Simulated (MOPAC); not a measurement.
# Geometry relaxation of C$_{2}$H$_{4}$AlN (charge +1) (part 1 of 2)

System: C$_{2}$H$_{4}$AlN, charge +1, multiplicity 2.
Method: PM7, unrestricted, dispersion built in (MOPAC 23.2.5).

The geometry was optimised with PM7.

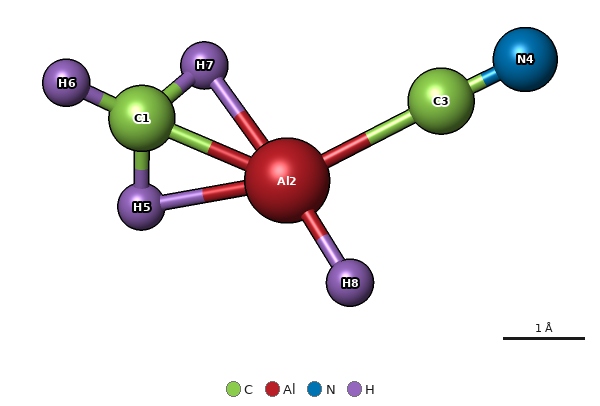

Fig. 1: The structure as given in the input (ball-and-stick view, seen at a tilt; atoms are numbered from 1 in the order of the input). Sticks mark near contacts. Bond lengths as drawn: Al–C 1.96 to 2.14 Å, Al–H 1.59 to 1.94 Å, C–H 1.06 to 1.19 Å and C–N 1.16 Å.

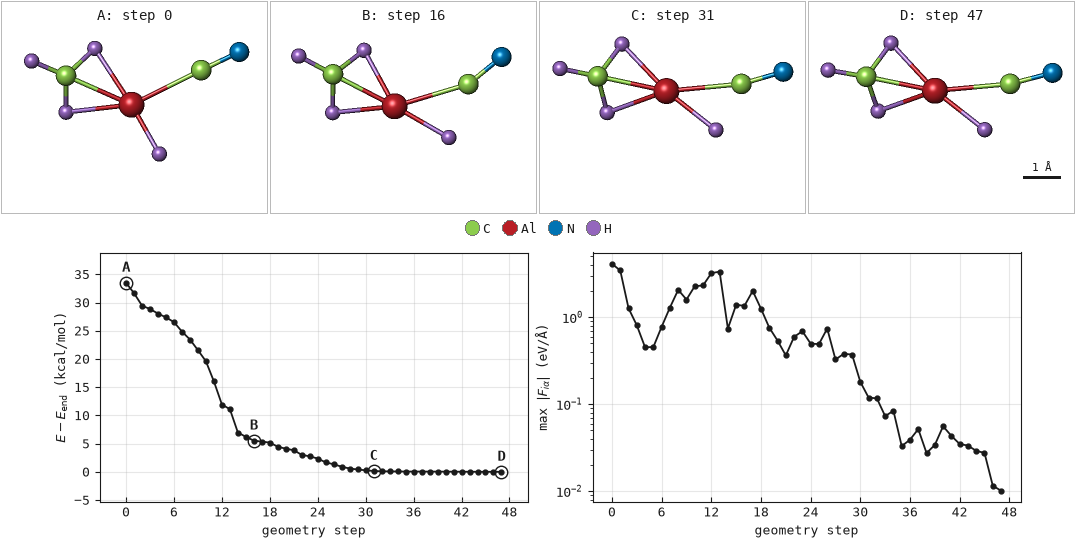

Fig. 2: Frames of the relaxation (ball-and-stick view, seen on its broad side) above the curves, on which the letters mark them (steps are counted from 0).

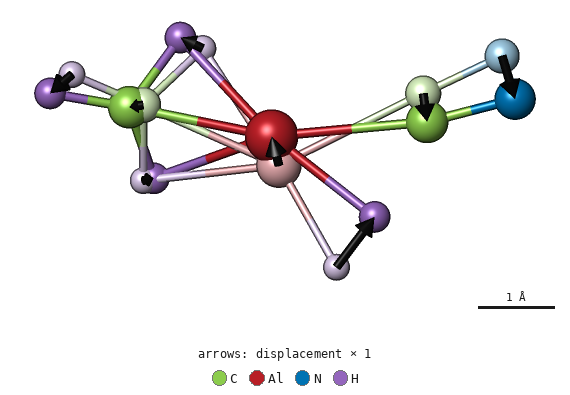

Fig. 3: Start (faint) and end (solid) with the displacements as black arrows, at true length (ball-and-stick view, seen on its broad side). The two geometries are laid on each other by the best rigid fit. The atom that moves furthest after the best rigid fit is H8 (0.84 Å). Largest moves by element: H 0.84 Å, N 0.60 Å, Al 0.41 Å, C 0.38 Å. Distances before and after: Al2–H8 1.595 → 1.763 Å, Al2–C3 2.144 → 2.070 Å, Al2–H5 1.938 → 1.882 Å, C1–H5 1.192 → 1.244 Å. Among the angles that change: C3–Al2–H8 85.2° → 43.3°, C1–Al2–C3 129.6° → 163.3°, C3–Al2–H7 98.6° → 127.0°. Over 47 geometry steps the energy falls by 33.5 kcal/mol. The largest force component goes from 4.1 to 0.01 eV/Å. (Atoms are counted from 1 in the order of the input.)

The input that produced these results follows, with the program's output.

## The input (c2h4aln.mop)
```
PM7 UHF CHARGE=1 GNORM=0.5 CYCLES=200 AUX(PRECISION=6) THREADS=1
C2H4AlN charge 1

C     -0.882154 +1     1.369313 +1    -0.073462 +1
Al    -0.250922 +1    -0.460318 +1     0.235049 +1
C      1.742882 +1    -1.247182 +1     0.170883 +1
N      2.815945 +1    -1.691565 +1     0.137970 +1
H     -1.754268 +1     0.608076 +1    -0.359573 +1
H     -1.142644 +1     2.387439 +1     0.070098 +1
H      0.035970 +1     1.132300 +1    -0.799437 +1
H     -0.606450 +1    -1.788995 +1     1.042594 +1
```

Command:
```bash
mopac c2h4aln.mop
```

## Log
```
MOPAC v23.2.5
PM7 CALCULATION RESULTS

 *  PM7        - The PM7 Hamiltonian to be used
 *  UHF        - UNRESTRICTED HARTREE-FOCK CALCULATION
 *
 *
 *
 *                 CHARGE ON SYSTEM = +1
 *
 *
 *
 *  THREADS=1  - MULTI-THREADING NOT USED
 *  CYCLES=    - DO A MAXIMUM OF 200 STEPS
 *  GNORM      - EXIT WHEN GRADIENT NORM DROPS BELOW 0.500
 *  AUX        - OUTPUT AUXILIARY INFORMATION
PM7 UHF CHARGE=1 GNORM=0.5 CYCLES=200 AUX(PRECISION=6) THREADS=1
 C2H4AlN charge 1

   ATOM   CHEMICAL          X               Y               Z
  NUMBER   SYMBOL      (ANGSTROMS)     (ANGSTROMS)     (ANGSTROMS)

     1       C         -0.88215400  *   1.36931300  *  -0.07346200  *
     2      Al         -0.25092200  *  -0.46031800  *   0.23504900  *
     3       C          1.74288200  *  -1.24718200  *   0.17088300  *
     4       N          2.81594500  *  -1.69156500  *   0.13797000  *
     5       H         -1.75426800  *   0.60807600  *  -0.35957300  *
     6       H         -1.14264400  *   2.38743900  *   0.07009800  *
     7       H          0.03597000  *   1.13230000  *  -0.79943700  *
     8       H         -0.60645000  *  -1.78899500  *   1.04259400  *

          CARTESIAN COORDINATES

    NO.       ATOM           X           Y           Z

     1         C         -0.8822      1.3693     -0.0735
     2        Al         -0.2509     -0.4603      0.2350
     3         C          1.7429     -1.2472      0.1709
     4         N          2.8159     -1.6916      0.1380
     5         H         -1.7543      0.6081     -0.3596
     6         H         -1.1426      2.3874      0.0701
     7         H          0.0360      1.1323     -0.7994
     8         H         -0.6065     -1.7890      1.0426

           Empirical Formula: C2 H4 N Al  =     8 atoms

      MOLECULAR POINT GROUP   :   C1

          UHF CALCULATION, NO. OF ALPHA ELECTRONS =   10
                           NO. OF BETA  ELECTRONS =    9

          Geometry optimization using EF

          DIAGONAL MATRIX USED AS START HESSIAN

 CYCLE:     1 TIME:   0.055 TIME LEFT:  2.00D  GRAD.:   143.859 HEAT:  311.0038
 CYCLE:     2 TIME:   0.008 TIME LEFT:  2.00D  GRAD.:   117.722 HEAT:  309.1471
 CYCLE:     3 TIME:   0.000 TIME LEFT:  2.00D  GRAD.:    44.427 HEAT:  306.9480
 CYCLE:     4 TIME:   0.004 TIME LEFT:  2.00D  GRAD.:    38.201 HEAT:  306.3428
 CYCLE:     5 TIME:   0.004 TIME LEFT:  2.00D  GRAD.:    18.330 HEAT:  305.5436
 CYCLE:     6 TIME:   0.004 TIME LEFT:  2.00D  GRAD.:    18.172 HEAT:  304.8628
 CYCLE:     7 TIME:   0.004 TIME LEFT:  2.00D  GRAD.:    28.292 HEAT:  304.0329
 CYCLE:     8 TIME:   0.004 TIME LEFT:  2.00D  GRAD.:    44.404 HEAT:  302.3508
 CYCLE:     9 TIME:   0.012 TIME LEFT:  2.00D  GRAD.:    74.457 HEAT:  300.9476
 CYCLE:    10 TIME:   0.004 TIME LEFT:  2.00D  GRAD.:    68.089 HEAT:  299.0577
 CYCLE:    11 TIME:   0.004 TIME LEFT:  2.00D  GRAD.:    88.890 HEAT:  297.0907
 CYCLE:    12 TIME:   0.004 TIME LEFT:  2.00D  GRAD.:    71.417 HEAT:  293.5122
 CYCLE:    13 TIME:   0.004 TIME LEFT:  2.00D  GRAD.:    99.173 HEAT:  289.4311
 CYCLE:    14 TIME:   0.012 TIME LEFT:  2.00D  GRAD.:   133.258 HEAT:  288.6035
 CYCLE:    15 TIME:   0.004 TIME LEFT:  2.00D  GRAD.:    39.385 HEAT:  284.4664
 CYCLE:    16 TIME:   0.004 TIME LEFT:  2.00D  GRAD.:    48.950 HEAT:  283.7076
 CYCLE:    17 TIME:   0.008 TIME LEFT:  2.00D  GRAD.:    56.709 HEAT:  283.0294
 CYCLE:    18 TIME:   0.004 TIME LEFT:  2.00D  GRAD.:    66.329 HEAT:  282.8553
 CYCLE:    19 TIME:   0.004 TIME LEFT:  2.00D  GRAD.:    50.562 HEAT:  282.6837
 CYCLE:    20 TIME:   0.004 TIME LEFT:  2.00D  GRAD.:    31.500 HEAT:  281.9433
 CYCLE:    21 TIME:   0.004 TIME LEFT:  2.00D  GRAD.:    23.441 HEAT:  281.6023
 CYCLE:    22 TIME:   0.004 TIME LEFT:  2.00D  GRAD.:    15.110 HEAT:  281.3280
 CYCLE:    23 TIME:   0.004 TIME LEFT:  2.00D  GRAD.:    22.705 HEAT:  280.5067
 CYCLE:    24 TIME:   0.004 TIME LEFT:  2.00D  GRAD.:    25.807 HEAT:  280.2495
 CYCLE:    25 TIME:   0.000 TIME LEFT:  2.00D  GRAD.:    20.066 HEAT:  279.8540
 CYCLE:    26 TIME:   0.004 TIME LEFT:  2.00D  GRAD.:    23.118 HEAT:  279.1705
 CYCLE:    27 TIME:   0.004 TIME LEFT:  2.00D  GRAD.:    26.250 HEAT:  278.8458
 CYCLE:    28 TIME:   0.004 TIME LEFT:  2.00D  GRAD.:    18.581 HEAT:  278.4018
 CYCLE:    29 TIME:   0.004 TIME LEFT:  2.00D  GRAD.:    13.384 HEAT:  278.0879
 CYCLE:    30 TIME:   0.004 TIME LEFT:  2.00D  GRAD.:    12.971 HEAT:  277.9187
 CYCLE:    31 TIME:   0.004 TIME LEFT:  2.00D  GRAD.:    10.753 HEAT:  277.7689
 CYCLE:    32 TIME:   0.004 TIME LEFT:  2.00D  GRAD.:     6.424 HEAT:  277.6519
 CYCLE:    33 TIME:   0.004 TIME LEFT:  2.00D  GRAD.:     4.880 HEAT:  277.5964
 CYCLE:    34 TIME:   0.000 TIME LEFT:  2.00D  GRAD.:     3.022 HEAT:  277.5765
 CYCLE:    35 TIME:   0.008 TIME LEFT:  2.00D  GRAD.:     3.386 HEAT:  277.5624
 CYCLE:    36 TIME:   0.004 TIME LEFT:  2.00D  GRAD.:     1.931 HEAT:  277.5527
 CYCLE:    37 TIME:   0.004 TIME LEFT:  2.00D  GRAD.:     1.889 HEAT:  277.5505
 CYCLE:    38 TIME:   0.000 TIME LEFT:  2.00D  GRAD.:     1.945 HEAT:  277.5457
 CYCLE:    39 TIME:   0.004 TIME LEFT:  2.00D  GRAD.:     1.222 HEAT:  277.5437
 CYCLE:    40 TIME:   0.004 TIME LEFT:  2.00D  GRAD.:     1.575 HEAT:  277.5407
 CYCLE:    41 TIME:   0.004 TIME LEFT:  2.00D  GRAD.:     2.179 HEAT:  277.5350
 CYCLE:    42 TIME:   0.004 TIME LEFT:  2.00D  GRAD.:     1.978 HEAT:  277.5298
 CYCLE:    43 TIME:   0.008 TIME LEFT:  2.00D  GRAD.:     2.150 HEAT:  277.5199
 CYCLE:    44 TIME:   0.004 TIME LEFT:  2.00D  GRAD.:     1.645 HEAT:  277.5166
 CYCLE:    45 TIME:   0.004 TIME LEFT:  2.00D  GRAD.:     1.218 HEAT:  277.5110
 CYCLE:    46 TIME:   0.004 TIME LEFT:  2.00D  GRAD.:     1.047 HEAT:  277.5079
 CYCLE:    47 TIME:   0.000 TIME LEFT:  2.00D  GRAD.:     0.613 HEAT:  277.5043
 CYCLE:    48 TIME:   0.004 TIME LEFT:  2.00D  GRAD.:     0.493 HEAT:  277.5020

     GRADIENT =  0.49311 IS LESS THAN CUTOFF =  0.50000

 -------------------------------------------------------------------------------
 PM7 UHF CHARGE=1 GNORM=0.5 CYCLES=200 AUX(PRECISION=6) THREADS=1
 C2H4AlN charge 1

     GEOMETRY OPTIMISED USING EIGENVECTOR FOLLOWING (EF).
     SCF FIELD WAS ACHIEVED

                              PM7 CALCULATION

          FINAL HEAT OF FORMATION =        277.50198 KCAL/MOL =    1161.06828 KJ/MOL

          COSMO AREA              =        118.87 SQUARE ANGSTROMS
          COSMO VOLUME            =        105.52 CUBIC ANGSTROMS

          GRADIENT NORM           =          0.49311          =       0.17434 PER ATOM
          IONIZATION POTENTIAL    =         15.383830 EV
          ALPHA SOMO LUMO (EV)    =        -15.384 -6.734
          BETA  SOMO LUMO (EV)    =        -16.865 -7.181
          NO. OF ALPHA ELECTRONS  =         10
          NO. OF BETA  ELECTRONS  =          9
          MOLECULAR WEIGHT        =         69.0418         POINT GROUP:  C1

          MOLECULAR DIMENSIONS (Angstroms)

            Atom       Atom       Distance
            H     6    N     4     6.13985
            H     8    H     7     2.49991
            H     5    H     6     1.28830

          SCF CALCULATIONS        =         59

          WALL-CLOCK TIME         =      0.262 SECONDS
          COMPUTATION TIME        =      0.213 SECONDS

   ATOM   CHEMICAL          X               Y               Z
  NUMBER   SYMBOL      (ANGSTROMS)     (ANGSTROMS)     (ANGSTROMS)

     1       C         -1.11887255  *   1.39454170  *  -0.05010265  *
     2      Al          0.01207425  *  -0.14199211  *   0.19068521  *
     3       C          1.64857015  *  -1.40780899  *   0.25832094  *
     4       N          2.68408982  *  -2.00714185  *   0.17604248  *
     5       H         -1.69976026  *   0.35628193  *  -0.41303096  *
     6       H         -1.70426631  *   2.28513295  *   0.04776858  *
     7       H         -0.17672588  *   1.41467203  *  -0.85751806  *
     8       H          0.38690407  *  -1.72044734  *   0.88158989  *

                             CARTESIAN COORDINATES

   1    C       -1.118872549     1.394541704    -0.050102647
   2   Al        0.012074251    -0.141992114     0.190685206
   3    C        1.648570155    -1.407808993     0.258320945
   4    N        2.684089817    -2.007141848     0.176042479
   5    H       -1.699760264     0.356281928    -0.413030963
   6    H       -1.704266314     2.285132954     0.047768582
   7    H       -0.176725881     1.414672027    -0.857518061
   8    H        0.386904070    -1.720447342     0.881589886

           Empirical Formula: C2 H4 N Al  =     8 atoms

      MOLECULAR POINT GROUP   :   C1

          ALPHA EIGENVALUES
 -39.37178 -31.60115 -26.45571 -21.97269 -20.70643 -19.97908 -18.52870 -18.25879
 -16.92529 -15.38383  -6.73436  -5.15883  -4.64323  -4.01754  -3.35454  -2.33693
  -1.68310  -1.28922   0.59467   1.25367   8.33264   8.71895  10.38348  11.00407
  13.00605

           BETA EIGENVALUES
 -38.12838 -31.60050 -25.78677 -21.62910 -20.68597 -18.80273 -18.18553 -17.54550
 -16.86548  -7.18148  -6.46952  -4.52434  -4.12590  -3.68225  -2.82363  -1.93943
  -1.50018  -1.23476   0.88698   1.25318   8.62125   8.97574  10.42818  11.98868
  13.13075

              NET ATOMIC CHARGES AND DIPOLE CONTRIBUTIONS

  ATOM NO.   TYPE          CHARGE      No. of ELECS.   s-Pop       p-Pop       d-Pop
    1          C          -0.211438        4.2114     1.11955     3.09189
    2         Al           0.547146        2.4529     0.07964     1.49933     0.87388
    3          C          -0.043432        4.0434     1.18545     2.85798
    4          N          -0.001216        5.0012     1.83719     3.16403
    5          H           0.176408        0.8236     0.82359
    6          H           0.190151        0.8098     0.80985
    7          H           0.186466        0.8135     0.81353
    8          H           0.155915        0.8441     0.84408
 DIPOLE           X         Y         Z       TOTAL
 POINT-CHG.    -4.914     2.953    -0.597     5.764
 HYBRID        -0.308    -1.145    -0.504     1.288
 SUM           -5.221     1.808    -1.100     5.634

          ATOMIC ORBITAL ELECTRON POPULATIONS

     Atom    s        px        py        pz      x^2-y^2     xz        z^2       yz        xy
    1  C   1.11955   0.94911   1.00487   1.13791
    2 Al   0.07964   0.53911   0.58951   0.37072   0.28082   0.07529   0.09986   0.17890   0.23901
    3  C   1.18545   0.87334   1.03634   0.94830
    4  N   1.83719   1.19914   0.99708   0.96781
    5  H   0.82359
    6  H   0.80985
    7  H   0.81353
    8  H   0.84408

                    (SZ)    =    0.500000
                    (S**2)  =    0.805319

          ATOMIC ORBITAL SPIN POPULATIONS

    Atom   Total    s     px     py     pz   x^2-y^2  xz     z^2    yz     xy
         Atomic
    1  C -0.0128 -0.001 -0.003 -0.001 -0.009
    2 Al  0.3123  0.002  0.117  0.068  0.068  0.033 -0.002  0.001  0.019  0.005
    3  C -0.2216  0.024  0.000 -0.123 -0.123
    4  N  0.7160  0.009  0.060  0.419  0.228
    5  H -0.0007 -0.001
    6  H  0.0002  0.000
    7  H -0.0014 -0.001
    8  H  0.2081  0.208

 *                    *
 * JOB ENDED NORMALLY *
 *                    *

 TOTAL JOB TIME:             0.27 SECONDS

 == MOPAC DONE ==
```

## Trajectory as extended XYZ (Å, eV, eV/Å), 26 of the 48 frames kept, from step=0 to step=47
```
8
Properties=species:S:1:pos:R:3:forces:R:3 step=0 energy=13.48640
C    -0.8822    1.3693   -0.0735    0.5258  -0.4064   0.4739
Al   -0.2509   -0.4603    0.2350   -2.7411   1.6155  -0.0443
C     1.7429   -1.2472    0.1709    4.1153  -1.7858  -0.0219
N     2.8159   -1.6916    0.1380   -2.5078   0.9515   0.1333
H    -1.7543    0.6081   -0.3596   -0.1343  -0.2731  -0.1397
H    -1.1426    2.3874    0.0701   -0.0950   0.1974   0.0147
H     0.0360    1.1323   -0.7994    0.1734  -0.2631  -0.2207
H    -0.6065   -1.7890    1.0426    0.6637  -0.0360  -0.1954
8
Properties=species:S:1:pos:R:3:forces:R:3 step=2 energy=13.31053
C    -0.8720    1.3620   -0.0647   -0.1174   1.2695   0.1801
Al   -0.2920   -0.4395    0.2357   -0.6996  -0.7634   0.3561
C     1.7764   -1.2616    0.1714    0.4161  -0.2670   0.0755
N     2.8278   -1.6947    0.1371   -0.1002  -0.0061   0.0440
H    -1.7569    0.5966   -0.3672   -0.1718  -0.1074  -0.1806
H    -1.1443    2.3885    0.0662    0.0007   0.0199  -0.0343
H     0.0404    1.1218   -0.8120    0.0842  -0.2340  -0.1742
H    -0.5890   -1.7891    1.0343    0.5881   0.0885  -0.2666
8
Properties=species:S:1:pos:R:3:forces:R:3 step=4 energy=13.24962
C    -0.8665    1.3856   -0.0592    0.0305  -0.1043   0.0058
Al   -0.3228   -0.4461    0.2426   -0.2717   0.3251  -0.0820
C     1.7913   -1.2680    0.1781   -0.0295  -0.1043   0.0895
N     2.8443   -1.6970    0.1318   -0.1965   0.0637   0.0350
H    -1.7602    0.5908   -0.3848    0.0857   0.1280  -0.0170
H    -1.1460    2.4049    0.0564    0.0380   0.1287  -0.0592
H     0.0426    1.1015   -0.8263   -0.1077  -0.1750   0.0836
H    -0.5586   -1.7962    1.0182    0.4513  -0.2619  -0.0557
8
Properties=species:S:1:pos:R:3:forces:R:3 step=6 energy=13.18411
C    -0.8594    1.3980   -0.0518   -0.2233   0.3349  -0.0737
Al   -0.3590   -0.4377    0.2502    0.4347  -0.3033   0.0805
C     1.7955   -1.2899    0.2183   -0.7781  -0.0901   0.2026
N     2.8589   -1.6876    0.1064   -0.0703   0.1787  -0.0331
H    -1.7552    0.6101   -0.4019   -0.0511   0.0845   0.0298
H    -1.1398    2.4385    0.0138    0.2258  -0.2540  -0.0591
H     0.0387    1.0499   -0.8231    0.0128   0.0710  -0.0038
H    -0.4720   -1.8434    0.9660    0.4494  -0.0218  -0.1431
```
